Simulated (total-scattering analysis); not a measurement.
# Ripples in G(r) from a short Q range: liquid C

The sample is liquid C at 6000 K, 64 atoms in a periodic box. The method: ab initio molecular dynamics, DFT, PBE, plane waves, PAW, Langevin thermostat, no spin, fixed volume, run in the unnamed code. The density is 2.90 g/cm³, the mean pressure 39.6 GPa. All curves are averages over 0.9 ps. Such a short run of a small cell gives bond lengths well, but not slow rearrangements or the number of rare bonds. It starts from the last frame of a classical run.

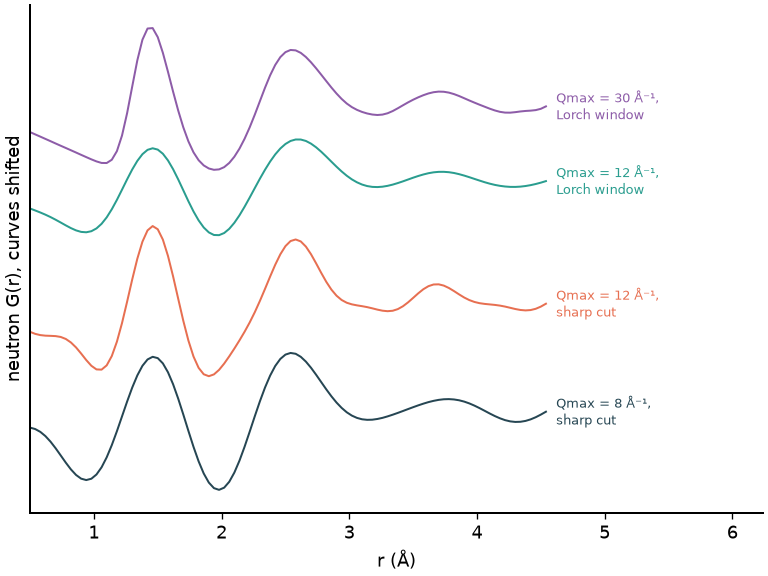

G(r) is the sine transform of Q(S(Q) − 1), and S(Q) is only known up to some Qmax. With a sharp cut and a larger Qmax narrow peaks get sharper: the one at 1.46 Å rises from 1.7 Å⁻² at 8 Å⁻¹ to 2.4 Å⁻² at 12 Å⁻¹. A sharp cut also leaves ripples where there are no pairs, well below the first peak at 1.46 Å. A Lorch window, which fades S(Q) − 1 out towards Qmax, takes most of them away and widens the peaks in return.

Unless a measurement is named, the values are calculated.

The run (unnamed code, dynamics of 1709 steps, PBE, C, 64 atoms, k-mesh 1×1×1, cutoff 420 eV) took 56 min on 4 threads of Arm Neoverse V2, shared host.
